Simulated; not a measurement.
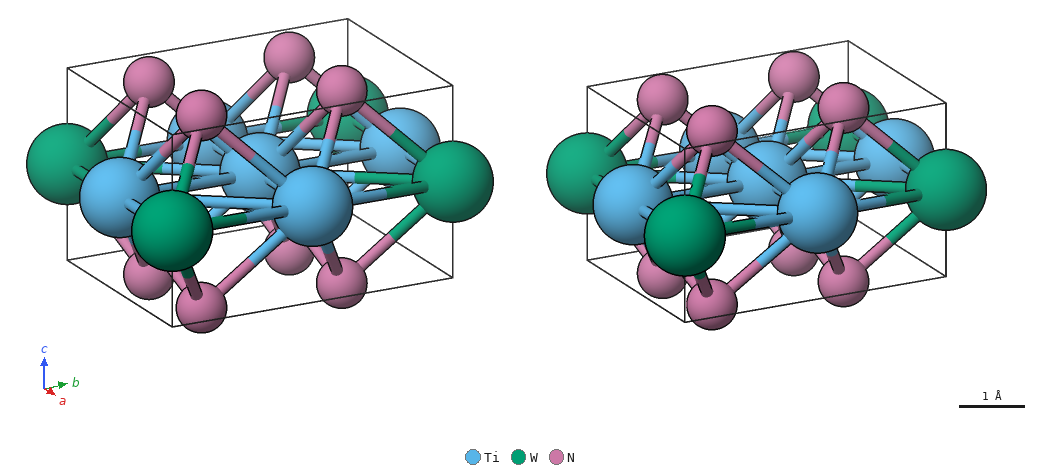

Two geometries of a crystal of Ti₃WN₄ (a generated structure, set up in P-6m2) (coarse preliminary run), drawn at one scale. One is the start of a relaxation, the other its converged end. Style: ball-and-stick. Shown: the cell of the calculation, slightly off an axis.

Method: DFT PBE, scalar-relativistic, plane waves, PAW. Set-up: plane-wave cutoff 420 eV; k-point mesh 3 × 3 × 6; occupations gaussian; smearing width 0.1 eV; collinear spin; cell and atoms relaxed; force threshold 0.04 eV/Å; at most 70 steps.

Which geometry has the lower energy?

Answer. The right one is the relaxed one. Over 5 accepted moves (7 points after the start) the energy falls by 492 meV per atom. The largest force component goes from 0.92 to 0.012 eV/Å. The pressure goes from −42.70 to 0.04 GPa. At 2 points the geometry stayed and the basis and grid were re-selected for the new cell (energy shift of 2.8 meV per atom at most each time). The largest moves relative to the cell, 0.045 Å, are those of Ti atoms. By element the largest moves are Ti 0.045 Å, N 0.013 Å. W stays in place. Cell: a = b 6.204 → 5.773 Å (−6.9 %), c 3.038 → 2.743 Å (−9.7 %). Volume −21.8 %. Some distances before and after: Ti–Ti 3.038 → 2.743 Å, W–W 3.038 → 2.743 Å, Ti–Ti 3.102 → 2.808 Å, N–Ti 2.348 → 2.124 Å. Bond angles that change, for instance: Ti–N–Ti 82.7° → 85.6°, Ti–N–Ti 80.6° → 77.9°. The space group stays P-6m2 (No. 187). The program noted that the starting moments weren't kept. The run may lie on a higher electronic state than the lowest, so the end point isn't shown to be the ground-state structure.

Run time: the PBE cell relaxation behind this (8 atoms in its input) took 1.7 min of wall time on one thread of Intel Xeon 6975P-C (Granite Rapids), with a peak memory of 0.59 GiB. Launch command: `dft run input.yaml --threads 1 --pin off --max-ram 2560MiB --backend cpu --events-out ev --progress --plain --runs-dir out`. The host was shared with other jobs. The program was a development build.
